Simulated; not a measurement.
# Geometry relaxation of CH$_{7}$Si$_{2}$

CH$_{7}$Si$_{2}$, multiplicity 2, computed with B3LYP/def2-SVP, UKS.

Figures and captions count atoms from 1; the log counts them from 0 in places.

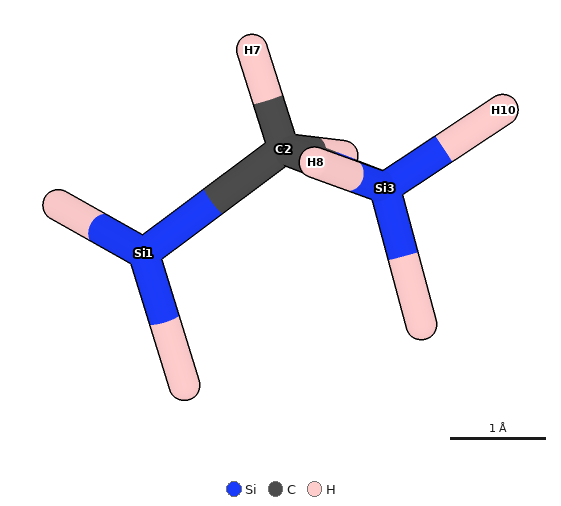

The starting structure (stick view, seen at an oblique angle; atoms are numbered from 1 in the order of the input). Bond lengths as drawn: C–H 1.10 Å, C–Si 1.85 to 1.88 Å and H–Si 1.48 to 1.49 Å.

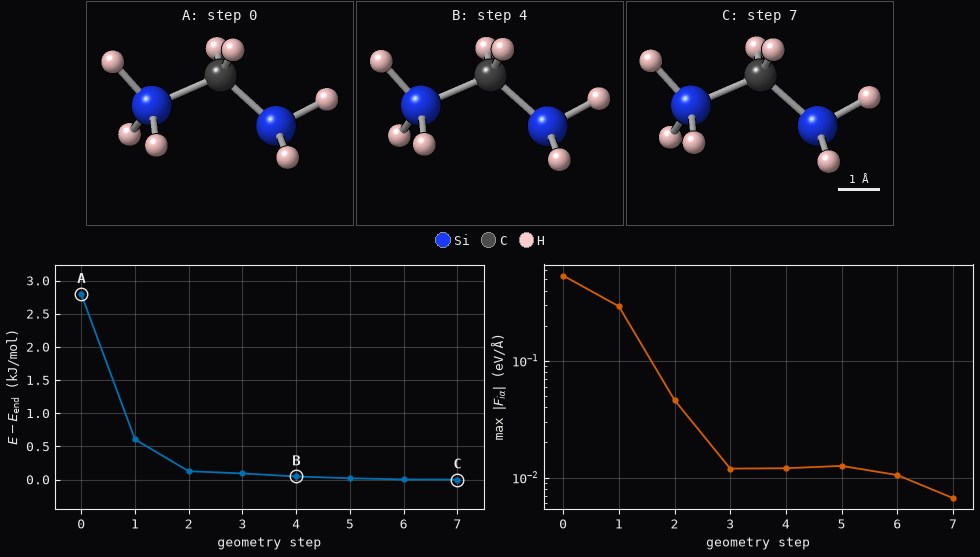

Frames of the relaxation (ball-and-stick view, seen at a tilt) above the curves, on which the letters mark them (the first geometry is step 0 here and step 1 in the log).

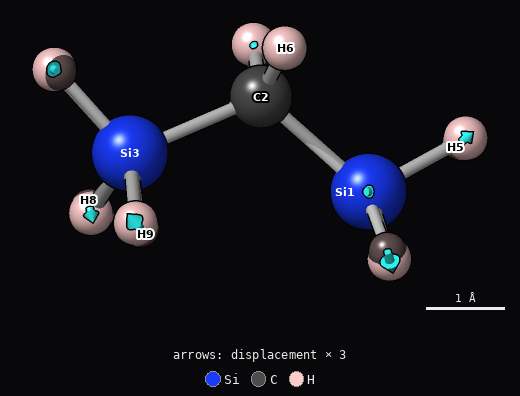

Start (faint) and end (solid) with the displacements as teal arrows, magnified 3 times (ball-and-stick view, seen at a tilt). The two geometries are laid on each other by the best rigid fit. The atom that moves furthest after the best rigid fit is H4 (0.14 Å). By element the largest moves are H 0.14 Å, Si 0.06 Å, C 0.02 Å. Among the contacts that change: Si1–C2 1.854 → 1.896 Å, C2–Si3 1.877 → 1.892 Å, Si1–H4 1.484 → 1.497 Å, C2–H6 1.097 → 1.107 Å. The energy falls by 2.80 kJ/mol in 7 geometry steps. Largest force component: 0.54 eV/Å at the start, 0.0067 eV/Å at the end. (Atoms are counted from 1 in the order of the input.)

The input and output of the run follow.

## The input
```yaml
crystal:
  periodic: [false, false, false]
  atoms:
    - {symbol: Si, position_ang: [-0.069200, 1.498400, 0.534400]}
    - {symbol: C, position_ang: [0.349200, -0.305900, 0.605500]}
    - {symbol: Si, position_ang: [-0.157200, -1.306900, -0.899700]}
    - {symbol: H, position_ang: [0.694000, 2.172900, -0.545000]}
    - {symbol: H, position_ang: [0.175700, 2.177500, 1.831400]}
    - {symbol: H, position_ang: [1.437100, -0.385200, 0.722600]}
    - {symbol: H, position_ang: [-0.101300, -0.751100, 1.498900]}
    - {symbol: H, position_ang: [-1.636400, -1.388400, -0.995700]}
    - {symbol: H, position_ang: [0.369900, -0.665700, -2.134100]}
    - {symbol: H, position_ang: [0.392600, -2.686000, -0.812200]}
basis:
  gaussian:
    orbitals: def2-SVP
relax: {}
hamiltonian:
  xc: {name: B3LYP}
magnetization:
  spin_polarized: true
  initial_magnetization: 1
```

Launch command:
```bash
dft run run.yaml --threads 1 --pin off --max-ram 3480MiB --events-out events.jsonl --progress --plain --runs-dir runs
```

## What the program printed
```
The last accepted step is kept in runs//last_step.txt (removed where the run ends without a failure and the disk answers)
Functional definition: B3LYP
  name "B3LYP"
  parameter a0 = 0.2
  parameter ax = 0.72
  parameter ac = 0.81
  exchange = (1 - a0 - ax)*slater_x + ax*b88_x + a0*exact_x
  correlation = (1 - ac)*vwn_rpa_c + ac*lyp_c
894 factors; integrals over basis functions are off by at most 4.4e-4 eV
mean field evaluation 1: about -16895.3031 eV, gradient 3.2e1 eV
mean field evaluation 2: about -16890.7362 eV, gradient 4.1e1 eV
mean field evaluation 4: about -16900.3613 eV, gradient 5.0e-1 eV
mean field evaluation 8: about -16900.3646 eV, gradient 5.8e-3 eV
mean field -16900.36460469 eV, -621.0769437436 hartree, gradient 5.6e-5 eV, S^2 0.751383; 0 other end points of the search recorded, 0 dependent functions left out
the calculation of the forces begins
reference -16900.36487145 eV, -621.0769535470 hartree; 21, 20 occupied and 64, 65 virtual orbitals, 894 factors
relax step   1: F+E_penalty+E_count = -16900.36460469 eV  Δ(F+E_penalty+E_count) = +0.000e0 eV  max|allowed force component| = 5.366e-1 eV/Å  Δτ_max = 0.0000 Å  (24 SCF iters, accepted)
these checks for a lower state are left out or cut short: starts, cluster_reference, orbital_swaps, neighbouring_geometries, increment
894 factors; integrals over basis functions are off by at most 4.5e-4 eV
mean field evaluation 16: about -16900.3826 eV, gradient 9.5e-1 eV
mean field -16900.38730304 eV, -621.0777778929 hartree, gradient 2.7e-5 eV, S^2 0.751400; 0 other end points of the search recorded, 0 dependent functions left out
the calculation of the forces begins
reference -16900.38757088 eV, -621.0777877356 hartree; 21, 20 occupied and 64, 65 virtual orbitals, 894 factors
relax step   2: F+E_penalty+E_count = -16900.38730304 eV  Δ(F+E_penalty+E_count) = -2.270e-2 eV  max|allowed force component| = 2.930e-1 eV/Å  Δτ_max = 0.0406 Å  (24 SCF iters, accepted)
these checks for a lower state are left out or cut short: starts, cluster_reference, orbital_swaps, neighbouring_geometries, increment
894 factors; integrals over basis functions are off by at most 4.6e-4 eV
mean field -16900.39227704 eV, -621.0779606838 hartree, gradient 2.1e-5 eV, S^2 0.751381; 0 other end points of the search recorded, 0 dependent functions left out
the calculation of the forces begins
reference -16900.39254535 eV, -621.0779705441 hartree; 21, 20 occupied and 64, 65 virtual orbitals, 894 factors
relax step   3: F+E_penalty+E_count = -16900.39227704 eV  Δ(F+E_penalty+E_count) = -4.974e-3 eV  max|allowed force component| = 4.607e-2 eV/Å  Δτ_max = 0.0215 Å  (24 SCF iters, accepted)
these checks for a lower state are left out or cut short: starts, cluster_reference, orbital_swaps, neighbouring_geometries, increment
894 factors; integrals over basis functions are off by at most 4.6e-4 eV
mean field -16900.39262166 eV, -621.0779733486 hartree, gradient 2.5e-5 eV, S^2 0.751387; 0 other end points of the search recorded, 0 dependent functions left out
the calculation of the forces begins
reference -16900.39288996 eV, -621.0779832082 hartree; 21, 20 occupied and 64, 65 virtual orbitals, 894 factors
relax step   4: F+E_penalty+E_count = -16900.39262166 eV  Δ(F+E_penalty+E_count) = -3.446e-4 eV  max|allowed force component| = 1.193e-2 eV/Å  Δτ_max = 0.0070 Å  (22 SCF iters, accepted)
these checks for a lower state are left out or cut short: starts, cluster_reference, orbital_swaps, neighbouring_geometries, increment
894 factors; integrals over basis functions are off by at most 4.6e-4 eV
mean field evaluation 32: about -16900.3882 eV, gradient 5.7e-1 eV
mean field -16900.39309722 eV, -621.0779908248 hartree, gradient 1.2e-5 eV, S^2 0.751384; 0 other end points of the search recorded, 0 dependent functions left out
the calculation of the forces begins
reference -16900.39336521 eV, -621.0780006734 hartree; 21, 20 occupied and 64, 65 virtual orbitals, 894 factors
relax step   5: F+E_penalty+E_count = -16900.39309722 eV  Δ(F+E_penalty+E_count) = -4.756e-4 eV  max|allowed force component| = 1.202e-2 eV/Å  Δτ_max = 0.0330 Å  (24 SCF iters, accepted)
these checks for a lower state are left out or cut short: starts, cluster_reference, orbital_swaps, neighbouring_geometries, increment
894 factors; integrals over basis functions are off by at most 4.6e-4 eV
mean field -16900.39337786 eV, -621.0780011383 hartree, gradient 9.7e-6 eV, S^2 0.751385; 0 other end points of the search recorded, 0 dependent functions left out
the calculation of the forces begins
reference -16900.39364577 eV, -621.0780109840 hartree; 21, 20 occupied and 64, 65 virtual orbitals, 894 factors
relax step   6: F+E_penalty+E_count = -16900.39337786 eV  Δ(F+E_penalty+E_count) = -2.806e-4 eV  max|allowed force component| = 1.259e-2 eV/Å  Δτ_max = 0.0260 Å  (24 SCF iters, accepted)
these checks for a lower state are left out or cut short: starts, cluster_reference, orbital_swaps, neighbouring_geometries, increment
894 factors; integrals over basis functions are off by at most 4.6e-4 eV
mean field -16900.39355997 eV, -621.0780078309 hartree, gradient 1.5e-5 eV, S^2 0.751383; 0 other end points of the search recorded, 0 dependent functions left out
the calculation of the forces begins
reference -16900.39382803 eV, -621.0780176816 hartree; 21, 20 occupied and 64, 65 virtual orbitals, 894 factors
relax step   7: F+E_penalty+E_count = -16900.39355997 eV  Δ(F+E_penalty+E_count) = -1.821e-4 eV  max|allowed force component| = 1.051e-2 eV/Å  Δτ_max = 0.0451 Å  (24 SCF iters, accepted)
these checks for a lower state are left out or cut short: starts, cluster_reference, orbital_swaps, neighbouring_geometries, increment
894 factors; integrals over basis functions are off by at most 4.6e-4 eV
mean field -16900.39358097 eV, -621.0780086023 hartree, gradient 4.5e-5 eV, S^2 0.751382; 0 other end points of the search recorded, 0 dependent functions left out
the calculation of the forces begins
reference -16900.39384898 eV, -621.0780184515 hartree; 21, 20 occupied and 64, 65 virtual orbitals, 894 factors
relax step   8: F+E_penalty+E_count = -16900.39358097 eV  Δ(F+E_penalty+E_count) = -2.099e-5 eV  max|allowed force component| = 6.671e-3 eV/Å  Δτ_max = 0.0030 Å  (19 SCF iters, accepted)
894 factors; integrals over basis functions are off by at most 4.6e-4 eV
mean field evaluation 64: about -16900.3936 eV, gradient 5.8e-4 eV
mean field -16900.39358097 eV, -621.0780086023 hartree, gradient 4.5e-5 eV, S^2 0.751382; 1 other end points of the search recorded, 0 dependent functions left out
the calculation of the forces begins
reference -16900.39384898 eV, -621.0780184515 hartree; 21, 20 occupied and 64, 65 virtual orbitals, 894 factors
Total energy: -16900.39384898 eV, -621.0780184515 hartree
Atom 0 at    -0.098099     1.529594     0.577841 Å, force     0.004760     0.001384    -0.001007 eV/Å
Atom 1 at     0.364428    -0.309034     0.597557 Å, force    -0.005545     0.003416    -0.000405 eV/Å
Atom 2 at    -0.147042    -1.327304    -0.913033 Å, force     0.004445    -0.003292    -0.006671 eV/Å
Atom 3 at     0.574956     2.247661    -0.549539 Å, force    -0.002597    -0.000928     0.001082 eV/Å
Atom 4 at     0.240703     2.199477     1.873382 Å, force    -0.001072    -0.001046    -0.000809 eV/Å
Atom 5 at     1.462174    -0.385721     0.715198 Å, force     0.000738    -0.002760    -0.000364 eV/Å
Atom 6 at    -0.082099    -0.770180     1.495808 Å, force     0.000669    -0.000541     0.001684 eV/Å
Atom 7 at    -1.632583    -1.334919    -1.059202 Å, force     0.002680    -0.000183     0.002170 eV/Å
Atom 8 at     0.447572    -0.752058    -2.155908 Å, force    -0.001507     0.002429     0.001600 eV/Å
Atom 9 at     0.324390    -2.737916    -0.776004 Å, force    -0.002571     0.001522     0.002719 eV/Å
Dipole moment:     0.074611    -0.083705     0.122805 e Å
```

## Trajectory as extended XYZ (Å, eV, eV/Å), 8 frames, from step=1 to step=8
```
10
Properties=species:S:1:pos:R:3:forces:R:3 step=1 energy=-16900.36460
Si   -0.0692    1.4984    0.5344   -0.3183   0.5366  -0.0167
C     0.3492   -0.3059    0.6055    0.0348  -0.3641  -0.0585
Si   -0.1572   -1.3069   -0.8997    0.0347  -0.1329  -0.0983
H     0.6940    2.1729   -0.5450    0.0998   0.1241  -0.1513
H     0.1757    2.1775    1.8314    0.0362   0.1297   0.1915
H     1.4371   -0.3852    0.7226    0.3208  -0.0770   0.0462
H    -0.1013   -0.7511    1.4989   -0.1166  -0.1219   0.2231
H    -1.6364   -1.3884   -0.9957   -0.1397  -0.0025  -0.0208
H     0.3699   -0.6657   -2.1341    0.0217   0.0269  -0.1008
H     0.3926   -2.6860   -0.8122    0.0267  -0.1189  -0.0144
10
Properties=species:S:1:pos:R:3:forces:R:3 step=2 energy=-16900.38730
Si   -0.0671    1.5219    0.5474   -0.1597   0.2930  -0.0420
C     0.3507   -0.3058    0.6023    0.1027  -0.2348   0.0244
Si   -0.1539   -1.3233   -0.9043   -0.0350  -0.0210  -0.1015
H     0.6908    2.2127   -0.5377    0.0279   0.0293  -0.0351
H     0.1801    2.2092    1.8505    0.0260   0.0033   0.0563
H     1.4440   -0.3991    0.7261    0.0885  -0.0203   0.0243
H    -0.1075   -0.7551    1.4972   -0.0394  -0.0275   0.0740
H    -1.6389   -1.4011   -1.0039   -0.0400  -0.0037   0.0003
H     0.3671   -0.6893   -2.1501    0.0157  -0.0010  -0.0262
H     0.3893   -2.7105   -0.8214    0.0133  -0.0173   0.0255
10
Properties=species:S:1:pos:R:3:forces:R:3 step=3 energy=-16900.39228
Si   -0.0759    1.5348    0.5474    0.0221   0.0326   0.0240
C     0.3562   -0.3089    0.6019    0.0247  -0.0461  -0.0015
Si   -0.1555   -1.3252   -0.9114    0.0076  -0.0198   0.0051
H     0.6840    2.2331   -0.5370   -0.0141  -0.0034   0.0044
H     0.1878    2.2090    1.8588   -0.0058  -0.0051  -0.0091
H     1.4520   -0.4071    0.7325   -0.0362   0.0214  -0.0091
H    -0.1089   -0.7580    1.4975    0.0001   0.0165  -0.0193
H    -1.6436   -1.4022   -1.0089    0.0156   0.0094  -0.0020
H     0.3713   -0.7023   -2.1628   -0.0051  -0.0070   0.0121
H     0.3871   -2.7135   -0.8120   -0.0091   0.0015  -0.0046
10
Properties=species:S:1:pos:R:3:forces:R:3 step=4 energy=-16900.39262
Si   -0.0749    1.5371    0.5507   -0.0009  -0.0040   0.0015
C     0.3567   -0.3087    0.5995    0.0071  -0.0119  -0.0046
Si   -0.1542   -1.3288   -0.9115   -0.0008   0.0095   0.0045
H     0.6792    2.2376   -0.5356   -0.0054   0.0014   0.0047
H     0.1892    2.2088    1.8628    0.0039  -0.0066  -0.0045
H     1.4518   -0.4034    0.7302   -0.0078   0.0081  -0.0013
H    -0.1083   -0.7565    1.4953    0.0009   0.0058  -0.0036
H    -1.6419   -1.3991   -1.0111    0.0028   0.0019  -0.0009
H     0.3740   -0.7085   -2.1629    0.0043  -0.0059   0.0008
H     0.3827   -2.7189   -0.8113   -0.0041   0.0017   0.0034
10
Properties=species:S:1:pos:R:3:forces:R:3 step=5 energy=-16900.39310
Si   -0.0836    1.5337    0.5596   -0.0039  -0.0044   0.0019
C     0.3591   -0.3092    0.6004    0.0090  -0.0073  -0.0120
Si   -0.1514   -1.3269   -0.9120   -0.0061  -0.0011   0.0102
H     0.6466    2.2365   -0.5408   -0.0016   0.0088  -0.0043
H     0.2039    2.2074    1.8652    0.0031  -0.0034   0.0038
H     1.4554   -0.3960    0.7248   -0.0026   0.0022   0.0023
H    -0.0980   -0.7634    1.4968   -0.0014   0.0049  -0.0020
H    -1.6385   -1.3759   -1.0259   -0.0056   0.0012  -0.0019
H     0.3981   -0.7224   -2.1611    0.0078   0.0064  -0.0035
H     0.3628   -2.7242   -0.8009    0.0012  -0.0073   0.0055
10
Properties=species:S:1:pos:R:3:forces:R:3 step=6 energy=-16900.39338
Si   -0.0878    1.5322    0.5649   -0.0034   0.0006  -0.0009
C     0.3618   -0.3093    0.5981   -0.0085   0.0006   0.0012
Si   -0.1509   -1.3280   -0.9119    0.0126   0.0031  -0.0057
H     0.6217    2.2432   -0.5444   -0.0028  -0.0003   0.0029
H     0.2167    2.2021    1.8687    0.0025   0.0004   0.0015
H     1.4585   -0.3918    0.7216   -0.0029  -0.0063  -0.0024
H    -0.0932   -0.7651    1.4947    0.0042   0.0052   0.0059
H    -1.6378   -1.3626   -1.0377    0.0024   0.0018   0.0024
H     0.4159   -0.7311   -2.1574   -0.0005  -0.0047  -0.0055
H     0.3494   -2.7300   -0.7907   -0.0037  -0.0005   0.0007
10
Properties=species:S:1:pos:R:3:forces:R:3 step=7 energy=-16900.39356
Si   -0.0976    1.5294    0.5765    0.0061   0.0043  -0.0005
C     0.3649   -0.3094    0.5972   -0.0004   0.0092  -0.0021
Si   -0.1462   -1.3274   -0.9135   -0.0058  -0.0071  -0.0037
H     0.5773    2.2485   -0.5498   -0.0051  -0.0063   0.0093
H     0.2379    2.1983    1.8737   -0.0009  -0.0010  -0.0063
H     1.4626   -0.3856    0.7155   -0.0002  -0.0041   0.0015
H    -0.0826   -0.7704    1.4951    0.0027   0.0009   0.0001
H    -1.6324   -1.3347   -1.0562    0.0074  -0.0008  -0.0029
H     0.4464   -0.7505   -2.1571   -0.0031  -0.0057   0.0085
H     0.3240   -2.7387   -0.7752   -0.0007   0.0105  -0.0040
10
Properties=species:S:1:pos:R:3:forces:R:3 step=8 energy=-16900.39358
Si   -0.0981    1.5296    0.5778    0.0048   0.0014  -0.0010
C     0.3644   -0.3090    0.5976   -0.0055   0.0034  -0.0004
Si   -0.1470   -1.3273   -0.9130    0.0044  -0.0033  -0.0067
H     0.5750    2.2477   -0.5495   -0.0026  -0.0009   0.0011
H     0.2407    2.1995    1.8734   -0.0011  -0.0010  -0.0008
H     1.4622   -0.3857    0.7152    0.0007  -0.0028  -0.0004
H    -0.0821   -0.7702    1.4958    0.0007  -0.0005   0.0017
H    -1.6326   -1.3349   -1.0592    0.0027  -0.0002   0.0022
H     0.4476   -0.7521   -2.1559   -0.0015   0.0024   0.0016
H     0.3244   -2.7379   -0.7760   -0.0026   0.0015   0.0027
```

## Summary

- outcome: converged
- total energy: −621.078018 hartree
- basis functions: 85
- largest force: 0.009 eV/Å
- ⟨S²⟩: 0.751
- SCF solution under orbital rotations: stable
- dipole moment: 0.80 D
- hardware: 1 thread of Arm Neoverse V2, 24 GiB of memory available, shared host
- wall time: 31 s
- peak memory: 0.21 GiB
